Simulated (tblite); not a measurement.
## C₁₃H₉N: geometry relaxation

C₁₃H₉N, SMILES [C-]#[N+]c1cc(C=C)c2cccccc1-2, computed with GFN2-xTB geometry optimisation, gas phase (tblite 0.8.0).

It belongs to a series of runs on one base structure; here: H replaced by vinyl.

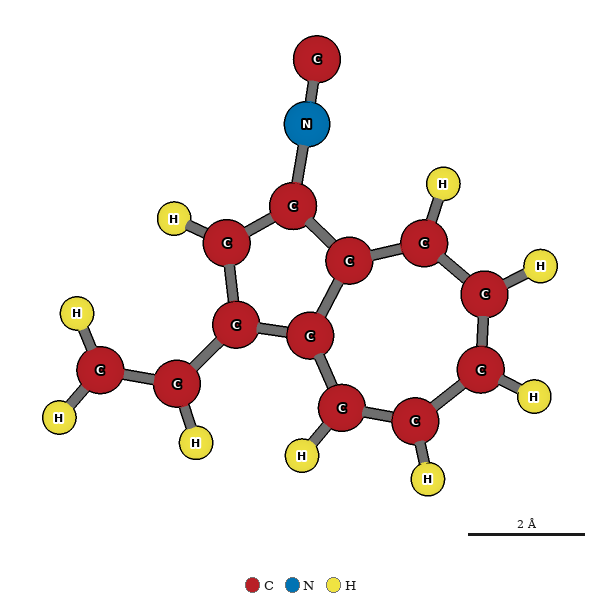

Fig. 1: The input geometry (ball-and-stick view, seen at a tilt). Bond lengths as drawn: C–C 1.32 to 1.47 Å, C–H 1.08 to 1.09 Å and C–N 1.16 to 1.46 Å.

### Input
```
{"job": {"kind": "relax", "xc": "GFN2-xTB", "basis": "xTB"}, "charge": 0, "multiplicity": 1}
C     -0.529500     4.458100     0.576200
N     -0.235300     3.349300     0.389600
C      0.169300     1.958900     0.181900
C      1.414100     1.518000     0.091700
C      1.403900     0.059700    -0.114500
C      2.580300    -0.780300    -0.208100
C      3.775200    -0.374300    -0.676000
C      0.116900    -0.363500    -0.148000
C     -0.315100    -1.734500    -0.379400
C     -1.581300    -2.195900    -0.395100
C     -2.818400    -1.486100    -0.195100
C     -3.026300    -0.180200     0.011800
C     -2.068400     0.900100     0.106400
C     -0.721800     0.825700     0.032700
H      2.304400     2.117200     0.194500
H      2.489600    -1.802900     0.159800
H      4.616300    -1.060900    -0.695000
H      3.943800     0.620100    -1.049300
H      0.461700    -2.456300    -0.574900
H     -1.705100    -3.256800    -0.593200
H     -3.700400    -2.119000    -0.215400
H     -4.057200     0.149200     0.138500
H     -2.521300     1.881200     0.261100
```

The first line tells a small driver script what to run in tblite; the rest is the geometry in Å.

Run on 1 CPU thread, shared host.

Launched with:
```bash
OMP_NUM_THREADS=1 python <driver script> task.json out
```

### The program's output
```
step      E/eV     max force
  0    -957.09903    3.752
  1    -957.37463    4.218
  2    -957.47423    3.349
  3    -957.55270    0.788
  4    -957.59695    0.959
  5    -957.64281    0.555
  6    -957.65638    0.270
  7    -957.66512    0.279
  8    -957.66974    0.163
  9    -957.67297    0.121
 10    -957.67472    0.094
 11    -957.67591    0.080
 12    -957.67682    0.074
 13    -957.67757    0.067
 14    -957.67817    0.057
 15    -957.67869    0.061
 16    -957.67925    0.056
 17    -957.67997    0.059
 18    -957.68090    0.082
 19    -957.68206    0.085
 20    -957.68333    0.097
 21    -957.68459    0.091
 22    -957.68582    0.078
 23    -957.68703    0.065
 24    -957.68812    0.069
 25    -957.68900    0.068
 26    -957.68966    0.058
 27    -957.69017    0.063
 28    -957.69058    0.042
 29    -957.69092    0.040
 30    -957.69125    0.050
 31    -957.69163    0.051
 32    -957.69208    0.057
 33    -957.69254    0.049
 34    -957.69295    0.048
 35    -957.69333    0.047
 36    -957.69371    0.045
 37    -957.69412    0.049
 38    -957.69454    0.051
 39    -957.69497    0.047
 40    -957.69544    0.053
 41    -957.69596    0.054
 42    -957.69646    0.044
 43    -957.69688    0.041
 44    -957.69723    0.039
 45    -957.69760    0.047
 46    -957.69799    0.048
 47    -957.69836    0.040
 48    -957.69870    0.061
 49    -957.69903    0.040
 50    -957.69935    0.036
 51    -957.69961    0.027
 52    -957.69978    0.029
 53    -957.70002    0.035
 54    -957.70036    0.041
 55    -957.70074    0.041
 56    -957.70098    0.036
 57    -957.70111    0.034
 58    -957.70124    0.032
 59    -957.70141    0.032
 60    -957.70162    0.038
 61    -957.70180    0.031
 62    -957.70198    0.030
 63    -957.70214    0.026
 64    -957.70231    0.031
 65    -957.70249    0.039
 66    -957.70271    0.040
 67    -957.70295    0.032
 68    -957.70316    0.027
 69    -957.70333    0.027
 70    -957.70348    0.032
 71    -957.70362    0.031
 72    -957.70372    0.023
 73    -957.70379    0.033
 74    -957.70388    0.025
 75    -957.70400    0.021
 76    -957.70411    0.028
 77    -957.70423    0.027
 78    -957.70433    0.020
 79    -957.70441    0.014
 80    -957.70449    0.015
 81    -957.70455    0.013
 82    -957.70460    0.015
 83    -957.70464    0.011
 84    -957.70467    0.012
 85    -957.70468    0.013
 86    -957.70470    0.013
 87    -957.70473    0.012
 88    -957.70476    0.012
 89    -957.70480    0.012
 90    -957.70484    0.013
 91    -957.70488    0.013
 92    -957.70492    0.014
 93    -957.70496    0.011
 94    -957.70499    0.012
 95    -957.70502    0.012
 96    -957.70506    0.017
 97    -957.70512    0.023
 98    -957.70518    0.021
 99    -957.70525    0.018
100    -957.70530    0.018
101    -957.70536    0.016
102    -957.70542    0.020
103    -957.70550    0.021
104    -957.70556    0.020
105    -957.70560    0.017
106    -957.70563    0.025
107    -957.70565    0.026
108    -957.70567    0.013
109    -957.70570    0.013
110    -957.70572    0.012
111    -957.70574    0.013
112    -957.70576    0.009
```

### Trajectory as extended XYZ (Å, eV, eV/Å), 5 of the 113 frames kept, from step=0 to step=112
```
23
Properties=species:S:1:pos:R:3:forces:R:3 step=0 energy=-957.09903
C    -0.5295    4.4581    0.5762   -0.0610   0.1110  -0.0020
N    -0.2353    3.3493    0.3896    0.8410  -3.3810  -0.4470
C     0.1693    1.9589    0.1819   -2.6180   2.6680   0.3300
C     1.4141    1.5180    0.0917    2.2110  -1.4240  -0.2470
C     1.4039    0.0597   -0.1145    1.5090   1.1510   0.2250
C     2.5803   -0.7803   -0.2081    0.9700   0.3610  -0.1940
C     3.7752   -0.3743   -0.6760   -0.5980  -0.5600   0.4100
C     0.1169   -0.3635   -0.1480   -1.1300  -1.3800  -0.2240
C    -0.3151   -1.7345   -0.3794    0.4300   1.7090   0.2320
C    -1.5813   -2.1959   -0.3951   -1.0740  -0.0170   0.0100
C    -2.8184   -1.4861   -0.1951    0.7450  -1.3200  -0.2060
C    -3.0263   -0.1802    0.0118    0.2270   1.8490   0.2990
C    -2.0684    0.9001    0.1064   -1.1730  -0.5150  -0.0620
C    -0.7218    0.8257    0.0327   -0.5790   0.4620   0.1720
H     2.3044    2.1172    0.1945    0.0200  -0.1410  -0.0620
H     2.4896   -1.8029    0.1598   -0.0930   0.2520  -0.1780
H     4.6163   -1.0609   -0.6950   -0.2020   0.2610  -0.0350
H     3.9438    0.6201   -1.0493   -0.0230  -0.0090  -0.0040
H     0.4617   -2.4563   -0.5749    0.1880   0.0940   0.0460
H    -1.7051   -3.2568   -0.5932   -0.0300   0.0830   0.0490
H    -3.7004   -2.1190   -0.2154    0.0750   0.0170  -0.0410
H    -4.0572    0.1492    0.1385    0.1770  -0.0960  -0.0410
H    -2.5213    1.8812    0.2611    0.1880  -0.1770  -0.0290
23
Properties=species:S:1:pos:R:3:forces:R:3 step=28 energy=-957.69058
C    -0.6119    4.2827    0.5260    0.0300   0.0050  -0.0010
N    -0.2394    3.1853    0.3658   -0.0280   0.0080   0.0030
C     0.1443    1.9072    0.1805    0.0100   0.0140  -0.0080
C     1.4584    1.4557    0.0581   -0.0100  -0.0260  -0.0090
C     1.4565    0.0655   -0.1102    0.0030  -0.0040  -0.0090
C     2.6312   -0.7662   -0.2450   -0.0070  -0.0120  -0.0110
C     3.8250   -0.3418   -0.6481    0.0050  -0.0020   0.0060
C     0.1122   -0.3796   -0.1105    0.0040   0.0140  -0.0200
C    -0.3273   -1.6724   -0.3213    0.0190   0.0170   0.0040
C    -1.6305   -2.1535   -0.3669    0.0290  -0.0020  -0.0030
C    -2.8268   -1.4672   -0.2074    0.0170  -0.0180  -0.0030
C    -3.0510   -0.1190    0.0240    0.0040   0.0150   0.0010
C    -2.1162    0.9005    0.1395    0.0110   0.0140  -0.0030
C    -0.7411    0.8130    0.0799    0.0180   0.0070  -0.0100
H     2.3312    2.0825    0.1043   -0.0360  -0.0160   0.0090
H     2.5054   -1.8108    0.0106   -0.0170  -0.0080  -0.0170
H     4.6656   -1.0103   -0.7122    0.0130  -0.0130  -0.0050
H     4.0070    0.6771   -0.9431   -0.0220   0.0220   0.0280
H     0.4483   -2.4118   -0.4854   -0.0110   0.0010   0.0160
H    -1.7260   -3.2153   -0.5565   -0.0030  -0.0120   0.0100
H    -3.7210   -2.0741   -0.2816   -0.0030  -0.0300   0.0020
H    -4.0867    0.1803    0.1121   -0.0240   0.0060  -0.0030
H    -2.5120    1.8993    0.2877   -0.0030   0.0220   0.0200
23
Properties=species:S:1:pos:R:3:forces:R:3 step=56 energy=-957.70098
C    -0.5298    4.3019    0.5138   -0.0170  -0.0020   0.0160
N    -0.2233    3.1835    0.3605   -0.0170  -0.0020  -0.0190
C     0.1392    1.9001    0.1679    0.0200   0.0040  -0.0010
C     1.4498    1.4480    0.0261    0.0150  -0.0140  -0.0050
C     1.4494    0.0601   -0.1607   -0.0080  -0.0090  -0.0060
C     2.6186   -0.7640   -0.3529   -0.0050  -0.0010   0.0050
C     3.8479   -0.3072   -0.5791   -0.0040  -0.0080   0.0030
C     0.1044   -0.3846   -0.1389   -0.0090   0.0020   0.0140
C    -0.3367   -1.6851   -0.2854    0.0030   0.0050  -0.0050
C    -1.6399   -2.1665   -0.3123    0.0130  -0.0110  -0.0110
C    -2.8370   -1.4734   -0.1949    0.0150  -0.0090  -0.0090
C    -3.0601   -0.1210    0.0156   -0.0010  -0.0040  -0.0200
C    -2.1225    0.8960    0.1382   -0.0020   0.0020  -0.0030
C    -0.7478    0.8076    0.0654    0.0080   0.0120   0.0020
H     2.3184    2.0785    0.0679    0.0000   0.0130   0.0000
H     2.4590   -1.8338   -0.3113    0.0040   0.0050  -0.0040
H     4.6794   -0.9769   -0.7117    0.0080  -0.0080   0.0000
H     4.0696    0.7436   -0.6494   -0.0050  -0.0060   0.0110
H     0.4344   -2.4370   -0.4060   -0.0030   0.0130  -0.0120
H    -1.7365   -3.2355   -0.4557    0.0030  -0.0090   0.0000
H    -3.7288   -2.0836   -0.2805   -0.0070   0.0110   0.0340
H    -4.0965    0.1818    0.0855   -0.0110   0.0080   0.0060
H    -2.5159    1.8946    0.2982    0.0020   0.0060   0.0030
23
Properties=species:S:1:pos:R:3:forces:R:3 step=84 energy=-957.70467
C    -0.5688    4.2866    0.5425    0.0030  -0.0010  -0.0010
N    -0.2326    3.1815    0.3573   -0.0010   0.0000  -0.0060
C     0.1407    1.9042    0.1456    0.0010   0.0000  -0.0010
C     1.4508    1.4527   -0.0013    0.0020   0.0040  -0.0060
C     1.4487    0.0660   -0.2030   -0.0010   0.0020  -0.0040
C     2.6119   -0.7611   -0.4121    0.0030   0.0040   0.0010
C     3.8630   -0.3185   -0.5137    0.0030  -0.0010   0.0040
C     0.1035   -0.3784   -0.1751   -0.0030   0.0020   0.0000
C    -0.3375   -1.6799   -0.3109    0.0010  -0.0010   0.0000
C    -1.6380   -2.1685   -0.2910   -0.0030   0.0030   0.0020
C    -2.8335   -1.4764   -0.1519   -0.0050   0.0000   0.0000
C    -3.0578   -0.1186    0.0205   -0.0020   0.0000  -0.0030
C    -2.1210    0.9025    0.1124   -0.0020   0.0000   0.0010
C    -0.7467    0.8123    0.0392   -0.0030   0.0020   0.0030
H     2.3176    2.0859    0.0401    0.0050   0.0010  -0.0020
H     2.4294   -1.8243   -0.4983    0.0030  -0.0010   0.0020
H     4.6860   -0.9930   -0.6745   -0.0020  -0.0050   0.0030
H     4.1130    0.7257   -0.4443    0.0010   0.0030   0.0020
H     0.4330   -2.4287   -0.4491    0.0020  -0.0050   0.0000
H    -1.7328   -3.2413   -0.4054   -0.0020   0.0040  -0.0110
H    -3.7263   -2.0900   -0.1836   -0.0010  -0.0060   0.0030
H    -4.0940    0.1843    0.0989    0.0020  -0.0020   0.0040
H    -2.5134    1.9038    0.2581   -0.0010  -0.0030   0.0080
23
Properties=species:S:1:pos:R:3:forces:R:3 step=112 energy=-957.70576
C    -0.5676    4.2919    0.5156    0.0010  -0.0010  -0.0060
N    -0.2345    3.1862    0.3288   -0.0030   0.0050   0.0010
C     0.1382    1.9083    0.1203    0.0010   0.0000   0.0030
C     1.4480    1.4587   -0.0349    0.0010  -0.0010   0.0010
C     1.4472    0.0703   -0.2232   -0.0010  -0.0020  -0.0010
C     2.6114   -0.7598   -0.4140    0.0060   0.0010  -0.0060
C     3.8682   -0.3250   -0.4709   -0.0020  -0.0010   0.0090
C     0.1025   -0.3756   -0.1893   -0.0040   0.0000  -0.0070
C    -0.3389   -1.6757   -0.3370   -0.0020  -0.0020   0.0060
C    -1.6392   -2.1649   -0.3147   -0.0030  -0.0010   0.0010
C    -2.8338   -1.4785   -0.1428    0.0000   0.0010   0.0010
C    -3.0570   -0.1243    0.0572    0.0010   0.0000   0.0020
C    -2.1209    0.8987    0.1362    0.0000   0.0000  -0.0040
C    -0.7481    0.8138    0.0316   -0.0010   0.0000   0.0040
H     2.3138    2.0943   -0.0093    0.0000  -0.0010   0.0040
H     2.4254   -1.8210   -0.5172    0.0040   0.0060   0.0000
H     4.6897   -1.0054   -0.6126    0.0030   0.0020  -0.0050
H     4.1249    0.7160   -0.3774   -0.0040  -0.0070  -0.0020
H     0.4301   -2.4231   -0.4916    0.0020   0.0020   0.0000
H    -1.7348   -3.2350   -0.4514    0.0000   0.0000  -0.0050
H    -3.7248   -2.0952   -0.1691   -0.0010   0.0060   0.0040
H    -4.0916    0.1748    0.1667    0.0030  -0.0040  -0.0020
H    -2.5128    1.8975    0.2992   -0.0010  -0.0020   0.0020
```

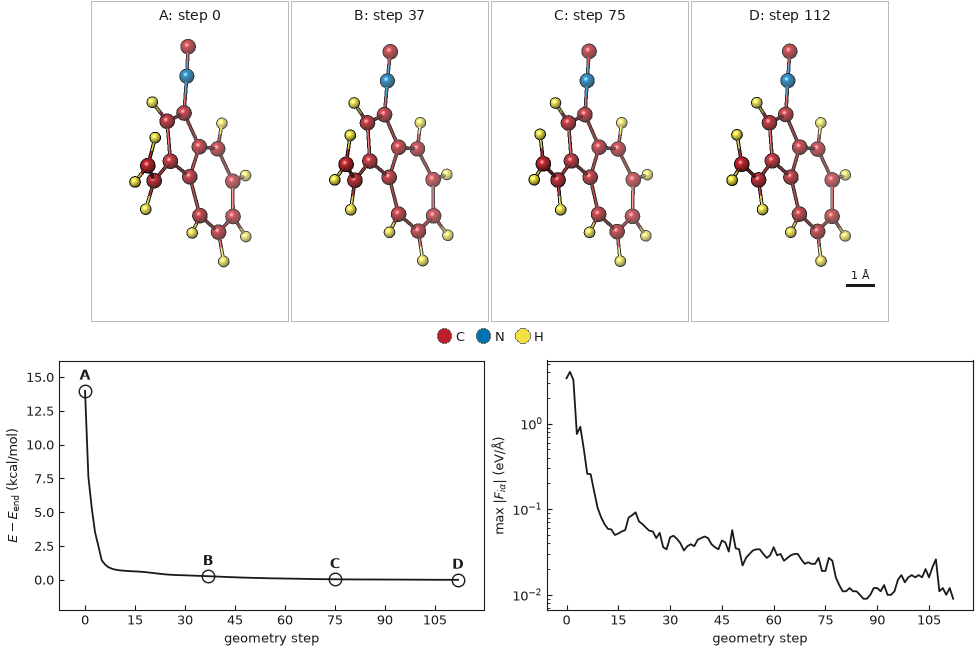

Fig. 2: Frames of the relaxation (ball-and-stick view, seen at a tilt) above the curves, on which the letters mark them (steps are counted from 0).

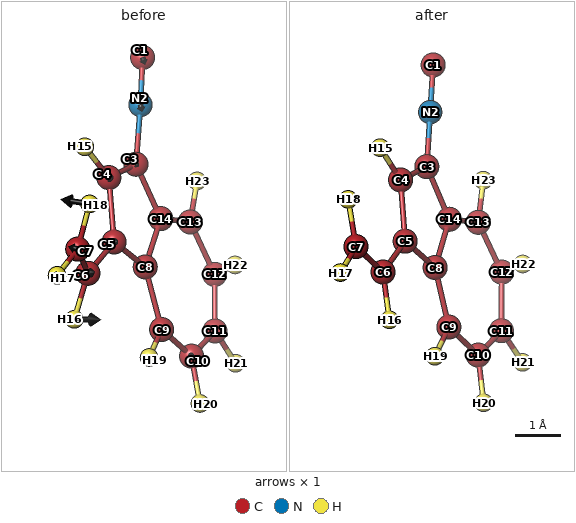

Fig. 3: Before (left) and after (right) the relaxation, at one scale (ball-and-stick view, seen at a tilt). The black arrows give the displacements, at true length. H18 moves most after the best rigid fit: 0.70 Å. Largest moves by element: H 0.70 Å, C 0.23 Å, N 0.17 Å. Distances before and after: N2–C3 1.463 → 1.347 Å, C8–C9 1.456 → 1.381 Å, C4–C5 1.473 → 1.401 Å, C3–C4 1.324 → 1.393 Å. Among the angles that change: C14–C13–H23 118.1° → 115.3°, C13–C12–H22 113.1° → 115.8°, C12–C13–H23 113.9° → 116.3°. After 112 geometry steps the energy has fallen by 14.0 kcal/mol. The largest force component goes from 3.4 to 0.009 eV/Å. (Atoms are counted from 1 in the order of the input.)

### Summary

| quantity | value |
| --- | --- |
| outcome | converged |
| total energy | −957.7058 eV |
| wall time | 1.2 s |
| peak memory | 0.18 GiB |

Hardware: one thread of Arm Neoverse V1. The machine was shared with other jobs.
